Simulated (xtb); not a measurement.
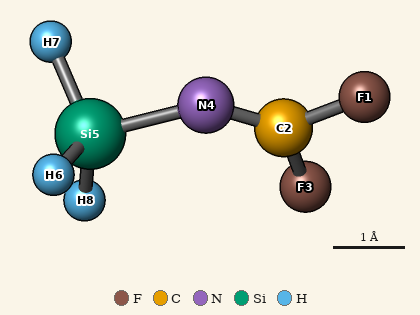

The input geometry (ball-and-stick view, seen at a tilt; atoms are numbered from 1 in the order of the input).

# Run report: CH₃F₂NSi, frequency calculation

The run: frequency calculation of CH₃F₂NSi, SMILES FC(F)=N[SiH3]. Method and program: GFN2-xTB (xtb 6.7.1 later snapshot).

The geometry was optimised with GFN2-xTB.

**What the program printed**
```
* xtb version 6.7.1
   ID    Z sym.   atoms
    1    9 F      1, 3
    2    6 C      2
    3    7 N      4
    4   14 Si     5
    5    1 H      6-8

           -------------------------------------------------
          |                Calculation Setup                |
           -------------------------------------------------

          program call               : xtb struc.xyz --ptb --raman --hess
          coordinate file            : struc.xyz
          omp threads                :                     1

           -------------------------------------------------
          |                 G F N 2 - x T B                 |
           -------------------------------------------------

      * Hamiltonian:
        H0-scaling (s, p, d)           1.850000    2.230000    2.230000
        zeta-weighting                 0.500000
      * Dispersion:
        s8                             2.700000
        a1                             0.520000
        a2                             5.000000
        s9                             5.000000
      * Repulsion:
        kExp                           1.500000    1.000000
        rExp                           1.000000
      * Coulomb:
        alpha                          2.000000
        third order                    shell-resolved
        anisotropic                    true
        a3                             3.000000
        a5                             4.000000
        cn-shift                       1.200000
        cn-exp                         4.000000
        max-rad                        5.000000

          ...................................................
          :                      SETUP                      :
          :.................................................:
          :  # basis functions                  29          :
          :  # atomic orbitals                  28          :
          :  # shells                           14          :
          :  # electrons                        30          :
          :  max. iterations                   250          :
          :  Hamiltonian                  GFN2-xTB          :
          :  restarted?                      false          :
          :  GBSA solvation                  false          :
          :  PC potential                    false          :
          :  electronic temp.          300.0000000     K    :
          :  accuracy                    1.0000000          :
          :  -> integral cutoff          0.2500000E+02      :
          :  -> integral neglect         0.1000000E-07      :
          :  -> SCF convergence          0.1000000E-05 Eh   :
          :  -> wf. convergence          0.1000000E-03 e    :
          :  Broyden damping             0.4000000          :
          :  net charge                          0          :
          :  unpaired electrons                  0          :
          ...................................................

 iter      E             dE          RMSdq      gap      omega  full diag
   1    -17.8791860 -0.178792E+02  0.613E+00    5.21       0.0  T
   2    -17.9289272 -0.497412E-01  0.351E+00    4.39       1.0  T
   3    -17.9311379 -0.221071E-02  0.224E+00    4.56       1.0  T
   4    -17.9351101 -0.397218E-02  0.134E+00    4.17       1.0  T
   5    -17.9354732 -0.363072E-03  0.312E-01    4.25       1.0  T
   6    -17.9356462 -0.173020E-03  0.843E-02    4.23       1.0  T
   7    -17.9356462  0.199816E-07  0.208E-02    4.24       1.7  T
   8    -17.9356474 -0.121162E-05  0.790E-03    4.24       4.5  T
   9    -17.9356474 -0.216133E-07  0.437E-03    4.24       8.1  T
  10    -17.9356474 -0.174648E-07  0.155E-03    4.24      22.9  T
  11    -17.9356474 -0.457915E-08  0.342E-04    4.24     103.2  T
  12    -17.9356474 -0.115453E-09  0.137E-04    4.24     257.4  T

   *** convergence criteria satisfied after 12 iterations ***

         #    Occupation            Energy/Eh            Energy/eV
      -------------------------------------------------------------
         1        2.0000           -0.8745151             -23.7968
       ...           ...                  ...                  ...
         9        2.0000           -0.5430682             -14.7776
        10        2.0000           -0.5326563             -14.4943
        11        2.0000           -0.4990903             -13.5809
        12        2.0000           -0.4951727             -13.4743
        13        2.0000           -0.4515456             -12.2872
        14        2.0000           -0.4430412             -12.0558
        15        2.0000           -0.4305252             -11.7152 (HOMO)
        16                         -0.2747167              -7.4754 (LUMO)
        17                         -0.2024980              -5.5103
        18                         -0.1881791              -5.1206
        19                         -0.1859925              -5.0611
        20                         -0.0734537              -1.9988
       ...                                ...                  ...
        28                          0.7592350              20.6598
      -------------------------------------------------------------
                  HL-Gap            0.1558084 Eh            4.2398 eV
             Fermi-level           -0.3526210 Eh           -9.5953 eV

 SCC (total)                   0 d,  0 h,  0 min,  0.003 sec
 SCC setup                      ...        0 min,  0.000 sec (  1.573%)
 Dispersion                     ...        0 min,  0.000 sec (  0.746%)
 classical contributions        ...        0 min,  0.000 sec (  0.144%)
 integral evaluation            ...        0 min,  0.000 sec ( 14.433%)
 iterations                     ...        0 min,  0.002 sec ( 58.284%)
 molecular gradient             ...        0 min,  0.001 sec ( 22.997%)
 printout                       ...        0 min,  0.000 sec (  1.581%)

         :::::::::::::::::::::::::::::::::::::::::::::::::::::
         ::                     SUMMARY                     ::
         :::::::::::::::::::::::::::::::::::::::::::::::::::::
         :: total energy             -17.806830204459 Eh    ::
         :: gradient norm              0.000112427026 Eh/a0 ::
         :: HOMO-LUMO gap              4.239763714056 eV    ::
         ::.................................................::
         :: SCC energy               -17.935645967197 Eh    ::
         :: -> isotropic ES            0.045184317737 Eh    ::
         :: -> anisotropic ES          0.003386647972 Eh    ::
         :: -> anisotropic XC         -0.003865113678 Eh    ::
         :: -> dispersion             -0.004119561887 Eh    ::
         :: repulsion energy           0.128815762738 Eh    ::
         :: add. restraining           0.000000000000 Eh    ::
         :: total charge               0.000000000000 e     ::
         :::::::::::::::::::::::::::::::::::::::::::::::::::::

           -------------------------------------------------
          |                Numerical Hessian                |
           -------------------------------------------------
step length          :   0.00500
SCC accuracy         :   0.30000
Hessian scale factor :   1.00000
frozen atoms in %    :   0.00000    0
RMS gradient         :   0.00011
estimated CPU  time      0.00 min
Hessian matrix computed using GFN2-xTB.

           -------------------------------------------------
          |                      P T B                      |
           -------------------------------------------------

                              @@@ @

Calculating vibrational intensities using PTB ...
estimated CPU  time      0.02 min
... done.

writing file <hessian>, containing the non-mass-weighted Hessian matrix in atomic units (Eₕ/Bohr²).

 projected vibrational frequencies (cm⁻¹)
eigval :       -0.00    -0.00    -0.00    -0.00     0.00     0.00
eigval :       90.76   125.61   157.55   425.20   488.34   573.30
eigval :      587.37   613.21   730.49   742.85   781.08   787.57
eigval :      984.17  1072.07  1893.30  2270.93  2315.05  2317.60
           -------------------------------------------------
          |                Property Printout                |
           -------------------------------------------------

    * Orbital Energies and Occupations

         #    Occupation            Energy/Eh            Energy/eV
      -------------------------------------------------------------
         1        2.0000           -0.8745152             -23.7968
       ...           ...                  ...                  ...
         3        2.0000           -0.7520065             -20.4631
         4        2.0000           -0.6979930             -18.9934
         5        2.0000           -0.6312565             -17.1774
         6        2.0000           -0.6115024             -16.6398
         7        2.0000           -0.6080321             -16.5454
         8        2.0000           -0.5485884             -14.9278
         9        2.0000           -0.5430686             -14.7776
        10        2.0000           -0.5326567             -14.4943
        11        2.0000           -0.4990904             -13.5809
        12        2.0000           -0.4951726             -13.4743
        13        2.0000           -0.4515460             -12.2872
        14        2.0000           -0.4430417             -12.0558
        15        2.0000           -0.4305253             -11.7152 (HOMO)
        16                         -0.2747166              -7.4754 (LUMO)
        17                         -0.2024992              -5.5103
        18                         -0.1881803              -5.1206
        19                         -0.1859938              -5.0611
        20                         -0.0734549              -1.9988
        21                         -0.0407052              -1.1076
        22                          0.0699007               1.9021
        23                          0.1408462               3.8326
        24                          0.3393473               9.2341
        25                          0.6356812              17.2978
        26                          0.6413559              17.4522
       ...                                ...                  ...
        28                          0.7592352              20.6598
      -------------------------------------------------------------
                  HL-Gap            0.1558086 Eh            4.2398 eV
             Fermi-level           -0.3526209 Eh           -9.5953 eV

     #   Z          covCN         q      C6AA      α(0)
     1   9          0.792    -0.165    10.882     3.897
     2   6          2.535     0.428    19.881     7.287
     3   9          0.789    -0.201    11.243     3.961
     4   7          1.735    -0.346    29.761     8.072
     5  14          3.634     0.490    97.906    18.980
     6   1          0.920    -0.066     4.512     3.322
     7   1          0.920    -0.066     4.512     3.322
     8   1          0.919    -0.074     4.745     3.407

 Mol. C6AA /au·bohr⁶  :       1050.012417
 Mol. C8AA /au·bohr⁸  :      32547.418839
 Mol. α(0) /au        :         52.247101

Wiberg/Mayer (AO) data.
largest (>0.10) Wiberg bond orders for each atom

 ---------------------------------------------------------------------------
     #   Z sym  total        # sym  WBO       # sym  WBO       # sym  WBO
 ---------------------------------------------------------------------------
     1   9      1.189 --     2      0.993     4      0.110
     2   6      3.873 --     4      1.914     1      0.993     3      0.949
     3   9      1.149 --     2      0.949     4      0.129
     4   7      3.187 --     2      1.914     5      0.950     3      0.129
                             1      0.110
     5  14      3.685 --     4      0.950     8      0.898     6      0.895
                             7      0.895
     6   1      0.996 --     5      0.895
     7   1      0.996 --     5      0.895
     8   1      0.994 --     5      0.898
 ---------------------------------------------------------------------------

Topologies differ in total number of bonds
Writing topology from bond orders to xtbtopo.mol

molecular dipole:
                 x           y           z       tot (Debye)
 q only:       -0.668       0.710      -0.449
   full:       -0.648       0.443      -0.291       2.127
molecular quadrupole (traceless):
                xx          xy          yy          xz          yz          zz
 q only:       -0.551      -0.223      -0.479       0.046       1.296       1.031
  q+dip:       -2.104       0.284      -0.285      -0.419       2.421       2.389
   full:       -2.105      -0.493      -0.279       0.042       2.336       2.384

           -------------------------------------------------
          |               Frequency Printout                |
           -------------------------------------------------
 projected vibrational frequencies (cm⁻¹)
eigval :       -0.00    -0.00    -0.00    -0.00     0.00     0.00
eigval :       90.76   125.61   157.55   425.20   488.34   573.30
eigval :      587.37   613.21   730.49   742.85   781.08   787.57
eigval :      984.17  1072.07  1893.30  2270.93  2315.05  2317.60
 reduced masses (amu)
    1:      8.76    2:     12.73    3:      7.36    4:     11.44    5:      7.94    6:      8.55
    7:      1.13    8:      6.70    9:      5.52   10:     13.27   11:      2.45   12:      1.98
   13:      3.08   14:      1.68   15:      6.25   16:      1.06   17:      1.05   18:      1.15
   19:     13.66   20:     14.02   21:     12.66   22:      1.04   23:      1.02   24:      1.05
 IR intensities (km·mol⁻¹)
    1:      0.40    2:      0.06    3:      0.11    4:      0.23    5:      0.11    6:      0.36
    7:      0.04    8:      3.33    9:      2.89   10:     35.83   11:     20.72   12:     59.57
   13:      0.01   14:    137.33   15:     31.72   16:    124.21   17:    135.07   18:    417.13
   19:    288.50   20:    210.83   21:    840.37   22:    131.44   23:     67.77   24:    100.58
 Raman intensities (Ä⁴*amu⁻¹)
    1:      0.09    2:      0.02    3:      0.24    4:      0.10    5:      0.09    6:      0.20
    7:      0.05    8:      0.08    9:      0.14   10:      2.67   11:      4.78   12:      2.62
   13:      4.93   14:      2.06   15:     12.61   16:     17.51   17:     16.90   18:      8.51
   19:      1.47   20:      2.43   21:     15.89   22:    115.21   23:    183.84   24:     88.11
 output can be read by thermo (or use thermo option).
 writing <g98.out> molden fake output.
Molecule has the following symmetry elements: (sigma)
It seems to be the Cs point group
 recommended (thermochemical) frequency scaling factor: 1.0
           -------------------------------------------------
          |             Thermodynamic Functions             |
           -------------------------------------------------

cs  symmetry found (for desy threshold:  0.10E+00) used in thermo

          ...................................................
          :                      SETUP                      :
          :.................................................:
          :  # frequencies                          18      :
          :  # imaginary freq.                       0      :
          :  linear?                             false      :
          :  only rotor calc.                    false      :
          :  symmetry                               cs      :
          :  rotational number                       1      :
          :  scaling factor                  1.0000000      :
          :  rotor cutoff                   50.0000000 cm⁻¹ :
          :  imag. cutoff                  -20.0000000 cm⁻¹ :
          :.................................................:

    mode    ω/cm⁻¹     T·S(HO)/kcal·mol⁻¹    T·S(FR)/kcal·mol⁻¹   T·S(vib)
   ------------------------------------------------------------------------
       1     90.76    -1.08636 ( 91.56%)    -0.87964 (  8.44%)    -1.06892
       2    125.61    -0.89807 ( 97.55%)    -0.78344 (  2.45%)    -0.89527
       3    157.55    -0.76894 ( 99.00%)    -0.71638 (  1.00%)    -0.76841
   ------------------------------------------------------------------------

   temp. (K)  partition function   enthalpy   heat capacity  entropy
                                   cal/mol     cal/K/mol   cal/K/mol   J/K/mol
 298.15  VIB   19.9                 2205.863     15.111     13.270
         ROT  0.134E+06              888.727      2.981     26.443
         INT  0.267E+07             3094.590     18.092     39.713
         TR   0.284E+26             1481.212      4.968     39.569
         TOT                        4575.8029    23.0599    79.2818   331.7150

       T/K    H(0)-H(T)+PV         H(T)/Eh          T*S/Eh         G(T)/Eh
   ------------------------------------------------------------------------
    298.15    0.729201E-02    0.459216E-01    0.376693E-01    0.825226E-02
   ------------------------------------------------------------------------

         :::::::::::::::::::::::::::::::::::::::::::::::::::::
         ::                  THERMODYNAMIC                  ::
         :::::::::::::::::::::::::::::::::::::::::::::::::::::
         :: total free energy         -17.798577944534 Eh   ::
         ::.................................................::
         :: total energy              -17.806830204506 Eh   ::
         :: zero point energy           0.038629590008 Eh   ::
         :: G(RRHO) w/o ZPVE           -0.030377330036 Eh   ::
         :: G(RRHO) contrib.            0.008252259972 Eh   ::
         :::::::::::::::::::::::::::::::::::::::::::::::::::::

           -------------------------------------------------
          | TOTAL ENERGY              -17.806830204506 Eh   |
          | TOTAL ENTHALPY            -17.760908608486 Eh   |
          | TOTAL FREE ENERGY         -17.798577944534 Eh   |
          | GRADIENT NORM               0.000111737043 Eh/α |
          | HOMO-LUMO GAP               4.239768451133 eV   |
           -------------------------------------------------

------------------------------------------------------------------------
------------------------------------------------------------------------
 total:
 *  cpu-time:     0 d,  0 h,  0 min,  1.093 sec
 * ratio c/w:     1.000 speedup
 SCF:
 *  cpu-time:     0 d,  0 h,  0 min,  0.003 sec
 * ratio c/w:     1.000 speedup
 analytical hessian:
 *  cpu-time:     0 d,  0 h,  0 min,  1.083 sec
 * ratio c/w:     1.000 speedup
```

**Standard error**
```
normal termination of xtb
```

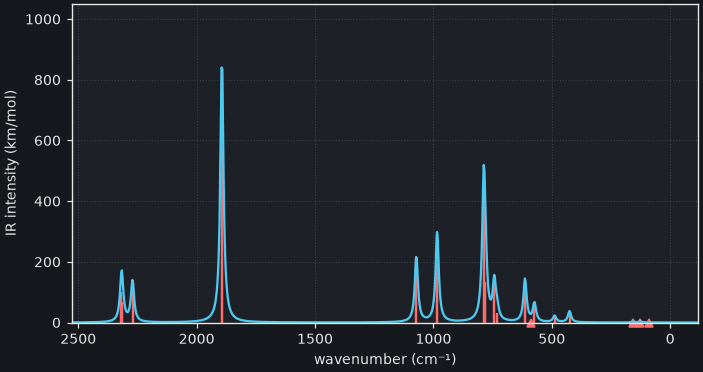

Harmonic infrared spectrum, unscaled: sticks (degenerate modes added up, dark ones marked on the axis) with a Lorentzian envelope of 16 cm⁻¹ full width, scaled to the tallest stick. 18 modes from 91 to 2318 cm⁻¹, none imaginary. The strongest line is at 1893 cm⁻¹ (840 km/mol).

This output came from the following input.

**The input (struc.xyz)**
```
8

F      2.17119    -1.37835     0.90057
C      0.96183    -0.95140     0.59323
F      0.10060    -1.85388     1.08545
N      0.72454     0.07005    -0.01961
Si    -0.73214     0.85752    -0.55082
H     -0.63954     2.15201     0.11286
H     -0.54304     0.90855    -1.99525
H     -1.95125     0.13850    -0.18253
```

Launch command:
```bash
xtb struc.xyz --ptb --raman --hess | tee xtb.out
```

**Results in brief**

```json
{"quantity": "outcome", "value": "converged"}
{"quantity": "electrons treated", "value": "30"}
{"quantity": "total energy", "value": "−17.806830 hartree"}
{"quantity": "dispersion energy", "value": "−0.004120 hartree"}
{"quantity": "basis functions", "value": "29"}
{"quantity": "HOMO", "value": "−11.72 eV"}
{"quantity": "LUMO", "value": "−7.48 eV"}
{"quantity": "zero-point energy", "value": "0.038630 hartree"}
{"quantity": "dipole moment", "value": "2.13 D"}
{"quantity": "wavenumbers, lowest and highest", "value": "91 and 2318 cm⁻¹"}
{"quantity": "hardware", "value": "1 thread of Arm Neoverse V2, 24 GiB of memory available, shared host"}
{"quantity": "wall time", "value": "1.2 s"}
{"quantity": "peak memory", "value": "0.073 GiB"}
```
